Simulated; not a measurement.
# ZnTe2H2: complex band structure, part 2 of 3

Aim: relax a made-up compound, ZnTe2H2, and see how good a tunnel barrier it would be. It is built by putting Zn for Cd, Te for O in the CdH2O2 structure of space group P-3m1, with the volume rescaled by atomic radii. The parent structure comes from the Materials Project.

PBE DFT, plane waves, PAW files (the session's first sound run).

So far. Step 2 (Relaxing the new crystal): The largest force component on a free atom ends at 2.6e-4 eV/Å.

The structure was built from a prototype and need not be the compound's stable phase.

## (3) Band edges

The energy window and the wavevectors of the next steps follow from the band edges, so these are searched first, off the mesh as well.

Contents of input.yaml:

```yaml
crystal:
  lattice:
    - [4.4546847078, 0.0, 0.0]
    - [-2.2273423539, 3.8578701228, 0.0]
    - [0.0, 0.0, 7.4792715871]
  atoms:
    - { symbol: Zn, position: [0.0, 0.0, 0.0] }
    - { symbol: H, position: [0.6666666667, 0.3333333333, 0.5940758743] }
    - { symbol: H, position: [0.3333333333, 0.6666666667, 0.4059241257] }
    - { symbol: Te, position: [0.6666666667, 0.3333333333, 0.8195866043] }
    - { symbol: Te, position: [0.3333333333, 0.6666666667, 0.1804133957] }
kpoints:
  mp_grid: { grid: [6, 6, 4] }
  band_path: { path: [VBM, CBM], npoints: 30 }
scf:
  occupations: { method: fixed }
hamiltonian:
  xc: pbe
output:
  eigenvalues: true
  write_potential: true
  write_density: true
  volumetric_format: npy
```

Started as:

```sh
dft run input.yaml --threads 2 --pin off --max-ram 4096MiB --backend cpu --events-out ev --progress --plain --runs-dir out
```

Numbers of over 12 decimals in the logs are rounded to 6 here.

The log of the run:

```text
[...]
Crystal: 5 atoms, lattice volume = 128.536 Å³
Basis set: ecut = 420 eV, 2563 PW (Γ)
Bands: 28, of which v1, the nominal top of the filled ones, is band 23 counted from 1 (22 counted from 0)
Symmetry: 12 space group operations
[...]
k-points: 24 of 144
[...]
SCF iter   1: F=—  HF=-17310.105154 eV  |F-HF|=—  |Δ(HF+E_count)|=         —  Δρ=2.92e-3  dr2=1.54e-2  ethr=1.77e-3  ⟨swp⟩=5.0  Hψ=2690  notcnv=0  defer=68
[...]
SCF iter   8: F=-17310.102897 eV  HF=-17310.102897 eV  |F-HF|=3.82e-8  |Δ(HF+E_count)|=   7.16e-7  Δρ=3.10e-6  dr2=1.76e-8  ethr=2.17e-10  ⟨swp⟩=10.4  Hψ=2884  notcnv=0
SCF 1 converged in 8 iterations: F = -17310.102897 eV  dr2 = 1.76e-8
[...]
NSCF: frozen V_eff on 34 k-points
[...]
SCF converged after 8 iterations
Free energy (F): -17310.102897 eV
[...]
Internal energy: -17310.102897 eV  (E = F + TS)
E sigma→0 (E₀):  -17310.102897 eV
Fermi energy:    4.285117 eV
[...]
--- Band table (eV; the first three rows and the last of 24) ---
  k-point 0: bands = [... 19 lower, 3.7081, 3.7081, 3.7805, 3.7805, 4.9244, 6.5768, 7.5981, 8.8647, ... 1 higher]
  k-point 1: bands = [... 19 lower, 3.7193, 3.7193, 3.7728, 3.7728, 5.2622, 6.6667, 7.6014, 8.8014, ... 1 higher]
  k-point 2: bands = [... 19 lower, 3.7369, 3.7369, 3.7588, 3.7588, 5.5904, 6.8005, 7.5707, 8.5815, ... 1 higher]
  k-point 23: bands = [... 19 lower, -0.4841, 2.3838, 2.8056, 2.8056, 7.1933, 7.2526, 7.2526, 10.0399, ... 1 higher]
```

Wall time 13 s (2 threads of Arm Neoverse V2, shared host); peak memory 0.38 GiB; 25 s of CPU time.

The column dr2 measures how far the density is from self-consistency, as an energy; F and HF (Harris–Foulkes) agree once it is small.

Numbers from this step:

| Property | Result |
| --- | --- |
| free energy | -17310.1029 eV |
| Fermi energy | 4.285 eV |
| gap on the k-mesh | 0.6392 eV |
| gap on path | 0.6332 eV, by band count; negative where bands overlap |
| direct gap on path | 1.133 eV |
| edge places on path | 0, 0.4677 1/A along the path |

The electronic bands at the labelled points (eV, zero at the Fermi level (highest filled level under fixed occupations); v1 is the highest filled band, c1 the lowest empty one):

| point | v4 | v3 | v2 | v1 | c1 | c2 | c3 | c4 |
| --- | --- | --- | --- | --- | --- | --- | --- | --- |
| VBM | -2.97 | -1.82 | -1.80 | 0.01 | 1.86 | 2.62 | 4.10 | 4.71 |
| CBM | -0.58 | -0.58 | -0.50 | -0.50 | 0.64 | 2.29 | 3.31 | 4.58 |

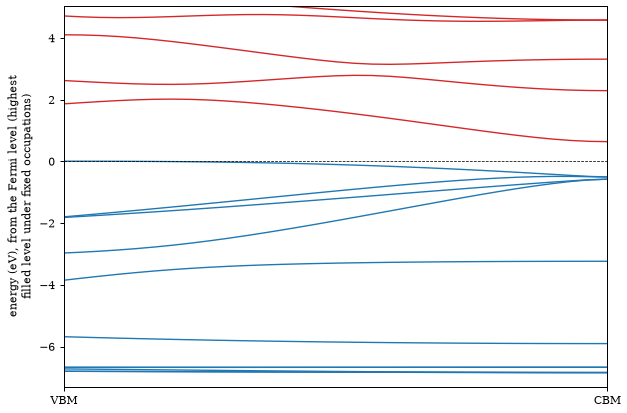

Electronic bands along the path; lines of filled and empty bands in two colours.

The searched edges give 0.633 eV, against 0.639 eV on the mesh.

## (4) Decaying states in the gap, plane (001), k-mesh 6×6×4

This step: PBE DFT, plane waves, PAW files; complex bands by layer matching along the plane's normal.

The same crystal is laid in a cell whose first two vectors span the (001) plane (indices of the standard conventional cell, whose axes can be ordered otherwise than in the bulk input). At fixed energy and wavevector in the plane the solver finds all kz, real and complex. A few wavevectors are listed, (0, 0), (0, 0.2865) and (0.5, 0) in units of the plane's reciprocal vectors; the slowest state needn't be among them.

Contents of input.yaml:

```yaml
crystal:
  lattice:
    - [4.454684708, 0.0, 0.0]
    - [2.227342354, 3.857870123, 0.0]
    - [0.0, 0.0, 7.479271587]
  atoms:
    - { symbol: Zn, position: [0.0, 0.0, 0.0] }
    - { symbol: H, position: [0.3333333333, 0.3333333333, 0.5940758743] }
    - { symbol: H, position: [0.6666666667, 0.6666666667, 0.4059241257] }
    - { symbol: Te, position: [0.3333333333, 0.3333333333, 0.8195866043] }
    - { symbol: Te, position: [0.6666666667, 0.6666666667, 0.1804133957] }
kpoints:
  mp_grid: { grid: [6, 6, 4] }
scf:
  occupations: { method: fixed }
hamiltonian:
  xc: pbe
output:
  eigenvalues: true
  transmission:
    leads: [[0, 0]]
    kpoints: [[0.0, 0.0], [0.0, 0.2865], [0.5, 0.0]]
    e_range: [-1.0, 1.63]
    de: 0.05
```

The log of the run:

```text
[...]
Crystal: 5 atoms, lattice volume = 128.536 Å³
Basis set: ecut = 420 eV, 2563 PW (Γ)
Bands: 28, of which v1, the nominal top of the filled ones, is band 23 counted from 1 (22 counted from 0)
Symmetry: 12 space group operations
[...]
k-points: 24 of 144
[...]
SCF iter   1: F=—  HF=-17310.105143 eV  |F-HF|=—  |Δ(HF+E_count)|=         —  Δρ=2.92e-3  dr2=1.54e-2  ethr=1.77e-3  ⟨swp⟩=5.0  Hψ=2690  notcnv=0  defer=68
[...]
SCF iter   8: F=-17310.102897 eV  HF=-17310.102897 eV  |F-HF|=3.82e-8  |Δ(HF+E_count)|=   7.16e-7  Δρ=3.10e-6  dr2=1.76e-8  ethr=2.17e-10  ⟨swp⟩=10.4  Hψ=2884  notcnv=0
SCF 1 converged in 8 iterations: F = -17310.102897 eV  dr2 = 1.76e-8
[...]
transmission: 10 of 30 steps passed
transmission: 20 of 30 steps passed
transmission: 30 of 30 steps passed
SCF converged after 8 iterations
Free energy (F): -17310.102897 eV
[...]
Internal energy: -17310.102897 eV  (E = F + TS)
E sigma→0 (E₀):  -17310.102897 eV
Fermi energy:    4.285117 eV
[...]
--- Band table (eV; the first three rows and the last of 24) ---
  k-point 0: bands = [... 19 lower, 3.7081, 3.7081, 3.7805, 3.7805, 4.9244, 6.5768, 7.5981, 8.8647, ... 1 higher]
  k-point 1: bands = [... 19 lower, 3.7193, 3.7193, 3.7728, 3.7728, 5.2622, 6.6667, 7.6014, 8.8014, ... 1 higher]
  k-point 2: bands = [... 19 lower, 3.7369, 3.7369, 3.7588, 3.7588, 5.5904, 6.8005, 7.5707, 8.5815, ... 1 higher]
  k-point 23: bands = [... 19 lower, -0.4841, 2.3838, 2.8056, 2.8056, 7.1933, 7.2526, 7.2526, 10.0399, ... 1 higher]
--- Transmission ---
  basis      : 151 plane waves across, 10 finite elements along
  points     : 3, as listed
  energies   : 53 from -1.000000 to 1.600000 eV about the Fermi level, 0.050000 eV apart; the leads are filled to 0.319624 eV, and channels, transmission and decay are at 0.300000 eV
  crystal 0  : H2Te2Zn1, at the sites [0, 0], period 7.4793 Å: whole cells are its period
    offset         : up to 0.0000 Å between an atom of the period and one for which it stands
    channels       : 0.000000e0 a spin
    conductance    : none, the energies end too early or step too widely for 300 K: set another output.transmission.e_range or a lower de, or, where they end at an eighth of basis.ecutwfc, a higher one
    slowest decay  : 0.1709 /Å at (0.0000, 0.0000)
```

It took 18 s on 2 threads; peak memory 0.5 GiB; 36 s of CPU time.

This step gave:

| Item | Value |
| --- | --- |
| level to which the leads are filled | 0.3196 eV from the Fermi level |
| decay constant at the filling level, zone centre | 0.1709 Å⁻¹ |
| decay constant at the filling level, slowest listed point | 0.1709 Å⁻¹ |

K parallel (0, 0); values up to 1.5 1/Å, a degenerate pair printed once or twice; energies at which all values exceed this have no row. Table of Im kz of the slowest decaying states by energy, zero at the highest filled level on the SCF mesh:

| energy (eV) | decay 1 (Å⁻¹) | decay 2 (Å⁻¹) | decay 3 (Å⁻¹) | decay 4 (Å⁻¹) |
| --- | --- | --- | --- | --- |
| -1.0000 | 0.281 | 0.763 | 0.917 | 0.950 |
| -0.7500 | 0.274 | 0.584 | 0.877 | 0.886 |
| -0.5000 | 0.161 | 0.262 | 0.714 | 0.854 |
| -0.2500 | 0.244 | 0.731 | 0.820 | 1.24 |
| 0.0000 | 0.219 | 0.785 | 0.793 | 1.20 |
| 0.2500 | 0.181 | 0.748 | 0.821 | 1.16 |
| 0.5000 | 0.115 | 0.709 | 0.835 | 1.13 |
| 0.7500 | 0.667 | 0.841 | 1.09 | - |
| 1.0000 | 0.621 | 0.840 | 1.05 | - |
| 1.2500 | 0.570 | 0.816 | 0.854 | 1.01 |
| 1.5000 | 0.140 | 0.510 | 0.788 | 0.866 |

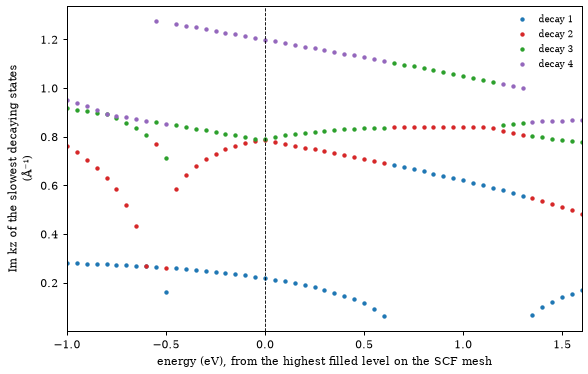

Im kz of the slowest decaying states against energy.

K parallel (0, 0.2865); values up to 1.5 1/Å, a degenerate pair printed once or twice; energies at which all values exceed this have no row. Table of Im kz of the slowest decaying states by energy, zero at the highest filled level on the SCF mesh:

| energy (eV) | decay 1 (Å⁻¹) | decay 2 (Å⁻¹) | decay 3 (Å⁻¹) | decay 4 (Å⁻¹) |
| --- | --- | --- | --- | --- |
| -1.0000 | 0.343 | 0.359 | 0.483 | 0.953 |
| -0.7500 | 0.363 | 0.371 | 0.462 | 0.921 |
| -0.5000 | 0.376 | 0.376 | 0.415 | 0.888 |
| -0.2500 | 0.317 | 0.374 | 0.383 | 0.855 |
| 0.0000 | 0.367 | 0.386 | 0.820 | 1.36 |
| 0.2500 | 0.353 | 0.355 | 0.386 | 0.785 |
| 0.5000 | 0.337 | 0.381 | 0.434 | 0.749 |
| 0.7500 | 0.313 | 0.372 | 0.479 | 0.712 |
| 1.0000 | 0.278 | 0.359 | 0.508 | 0.674 |
| 1.2500 | 0.228 | 0.340 | 0.527 | 0.635 |
| 1.5000 | 0.137 | 0.311 | 0.540 | 0.596 |

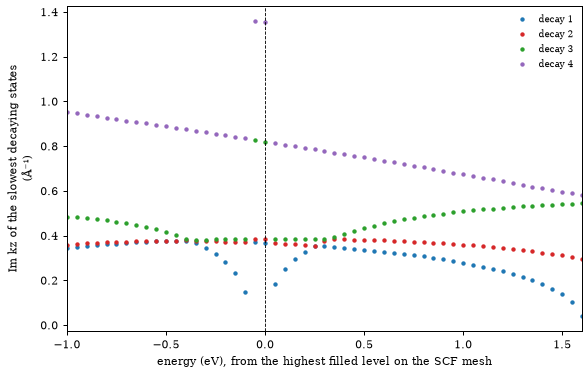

Im kz of the slowest decaying states, plotted against energy.

K parallel (0.5, 0); values up to 1.5 1/Å, a degenerate pair printed once or twice; energies at which all values exceed this have no row. The Im kz of the slowest decaying states by energy, zero at the highest filled level on the SCF mesh:

| energy (eV) | decay 1 (Å⁻¹) | decay 2 (Å⁻¹) | decay 3 (Å⁻¹) | decay 4 (Å⁻¹) |
| --- | --- | --- | --- | --- |
| -1.0000 | 0.354 | 0.476 | 0.916 | - |
| -0.7500 | 0.359 | 0.441 | 0.882 | - |
| -0.5000 | 0.359 | 0.381 | 0.847 | - |
| -0.2500 | 0.258 | 0.355 | 0.810 | - |
| 0.0000 | 0.138 | 0.347 | 0.772 | - |
| 0.2500 | 0.335 | 0.339 | 0.733 | - |
| 0.5000 | 0.318 | 0.408 | 0.690 | - |
| 0.7500 | 0.294 | 0.447 | 0.645 | - |
| 1.0000 | 0.258 | 0.472 | 0.594 | - |
| 1.2500 | 0.182 | 0.488 | 0.534 | - |
| 1.5000 | 0.321 | 0.448 | 0.498 | - |

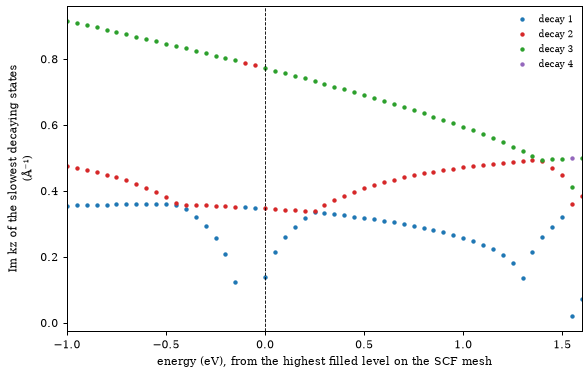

Im kz of the slowest decaying states against energy.

At the listed wavevectors the last open channel is at +0.00 eV and the next at +0.65 eV on the grid. At +0.30 eV, the grid energy nearest the filling level (the middle of the gap on the SCF mesh), the slowest state at the listed wavevectors decays with κ = 0.171 Å⁻¹, its amplitude falling by e over 5.9 Å. Through 1 nm of this crystal that state's transmission falls by exp(−2 × 0.171 Å⁻¹ × 10 Å) = 0.033.

## (5) Decay over the two-dimensional zone

The listed points could miss the slowest state, so one energy near mid-gap is solved on a mesh of 12×12.

input.yaml, as its differences from that of step 4:

```diff
@@ -19,6 +19,2 @@
   eigenvalues: true
-  transmission:
-    leads: [[0, 0]]
-    kpoints: [[0.0, 0.0], [0.0, 0.2865], [0.5, 0.0]]
-    e_range: [-1.0, 1.63]
-    de: 0.05
+  transmission: { leads: [[0, 0]], kmesh: [12, 12], e_range: [0.32, 0.33], de: 0.05 }
```

The log of the run:

```text
[...]
Crystal: 5 atoms, lattice volume = 128.536 Å³
Basis set: ecut = 420 eV, 2563 PW (Γ)
Bands: 28, of which v1, the nominal top of the filled ones, is band 23 counted from 1 (22 counted from 0)
Symmetry: 12 space group operations
[...]
k-points: 24 of 144
[...]
SCF iter   1: F=—  HF=-17310.105143 eV  |F-HF|=—  |Δ(HF+E_count)|=         —  Δρ=2.92e-3  dr2=1.54e-2  ethr=1.77e-3  ⟨swp⟩=5.0  Hψ=2690  notcnv=0  defer=68
[...]
SCF iter   8: F=-17310.102897 eV  HF=-17310.102897 eV  |F-HF|=3.82e-8  |Δ(HF+E_count)|=   7.16e-7  Δρ=3.10e-6  dr2=1.76e-8  ethr=2.17e-10  ⟨swp⟩=10.4  Hψ=2884  notcnv=0
SCF 1 converged in 8 iterations: F = -17310.102897 eV  dr2 = 1.76e-8
[...]
transmission: 40 of 190 steps passed
transmission: 80 of 190 steps passed
[...]
transmission: 190 of 190 steps passed
SCF converged after 8 iterations
Free energy (F): -17310.102897 eV
[...]
Internal energy: -17310.102897 eV  (E = F + TS)
E sigma→0 (E₀):  -17310.102897 eV
Fermi energy:    4.285117 eV
[...]
--- Band table (eV; the first three rows and the last of 24) ---
  k-point 0: bands = [... 19 lower, 3.7081, 3.7081, 3.7805, 3.7805, 4.9244, 6.5768, 7.5981, 8.8647, ... 1 higher]
  k-point 1: bands = [... 19 lower, 3.7193, 3.7193, 3.7728, 3.7728, 5.2622, 6.6667, 7.6014, 8.8014, ... 1 higher]
  k-point 2: bands = [... 19 lower, 3.7369, 3.7369, 3.7588, 3.7588, 5.5904, 6.8005, 7.5707, 8.5815, ... 1 higher]
  k-point 23: bands = [... 19 lower, -0.4841, 2.3838, 2.8056, 2.8056, 7.1933, 7.2526, 7.2526, 10.0399, ... 1 higher]
--- Transmission ---
  basis      : 151 plane waves across, 10 finite elements along
  points     : 19, standing for a mesh of 12 x 12
  energies   : 1 from 0.320000 to 0.320000 eV about the Fermi level; the leads are filled to 0.319624 eV, and channels, transmission and decay are at 0.320000 eV
  crystal 0  : H2Te2Zn1, at the sites [0, 0], period 7.4793 Å: whole cells are its period
[...]
channels       : 0.000000e0 a spin
    conductance    : none, crystal 0 has no channel at the energies, or these end too early or step too widely for 300 K: set another output.transmission.e_range or a lower de, or, where they end at an eighth of basis.ecutwfc, a higher one
    slowest decay  : 0.1666 /Å at (0.0000, 0.0000)
```

Run time: 15 s. Hardware: 2 threads; peak memory 0.56 GiB; 30 s of CPU time.

Numbers from this step:

| Property | Result |
| --- | --- |
| least decay constant on the mesh | 0.1666 Å⁻¹ |

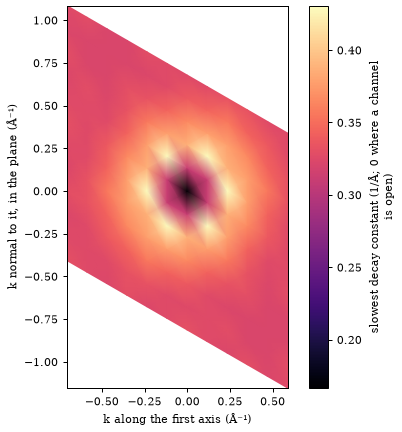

Slowest decay constant (1/Å; 0 where a channel is open) over k1 and k2. At 0.3200 eV from the Fermi level.

The least value on the mesh is 0.167 Å⁻¹ at +0.32 eV. At that energy the listed points give about 0.166 Å⁻¹ by interpolation, so the mesh holds no clearly slower state.

(Continued in part 3 of 3.)

[Logs are printed without paths, hosts, clocks, repeated set-up lines and the standing remarks that a program may print on its own settings, such as how far it seeks lower states.]

[Hosts, paths, dates, database ids (printed as entryN), source tags and the programs' standing remarks are cut or masked in the printed files.]
